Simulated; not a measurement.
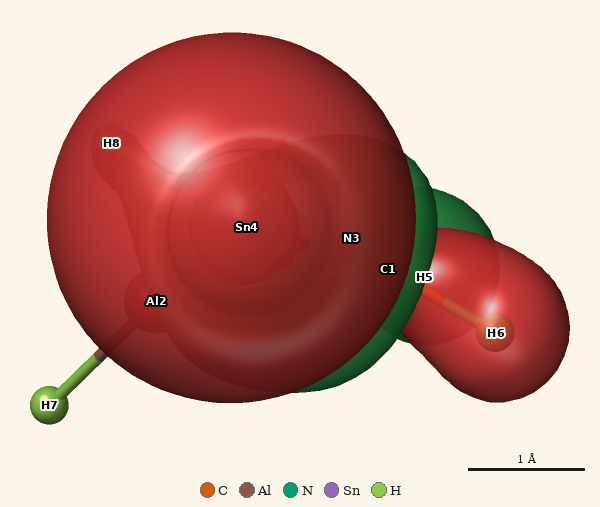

Figure. CH4AlNSn. The HOMO−1 at ±0.1 Å⁻³ᐟ² (green and red are the two phases), seen from one side.

Geometry: PBE0-D3(BJ)/def2-SVP; core potentials replace the inner electrons of Sn.

The calculation used isolated molecule in a Gaussian basis; Kohn-Sham density functional theory, functional PBE0.

```tsv
atom	x (Å)	y (Å)	z (Å)
C	1.1509	-1.4572	-0.0266
Al	1.4485	0.1916	1.3144
N	0.8467	-1.5881	1.2865
Sn	0.8759	0.3151	-1.2929
H	1.1561	-2.4390	1.7534
H	1.6953	-2.2829	-0.5221
H	2.3457	0.7344	2.4900
H	0.1201	0.9300	0.5230
```

### Where does this orbital lie, and at what energy?

It lies mainly on Sn4 (about 55 %), C1 (about 20 %) and N3 (about 10 %). Its energy is −7.32 eV.

Cost: the run behind this (8 atoms in its input) took 31 s on one thread of AMD EPYC (Zen 3). The host was shared with other jobs. The program was a development build.
